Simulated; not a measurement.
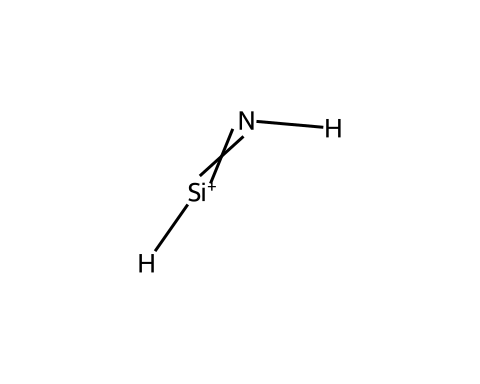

State: charge +1, singlet. The computed structure is the end point of a PBE0-D4/def2-TZVP optimisation. No frequency run is at hand to confirm it as a minimum. Properties computed with RKS PBE0-D4/def2-TZVPP.

Q: Estimate the HOMO energy (Kohn–Sham orbital).

A: −15.40 eV.

Q: Estimate the HOMO–LUMO gap.

A: 6.54 eV.

Run time: the PBE0-D4/def2-TZVPP run behind this (4 atoms in its input) took 0.6 s of wall time on 2 threads of Arm Neoverse V1. The host was shared, and the program was a development build.
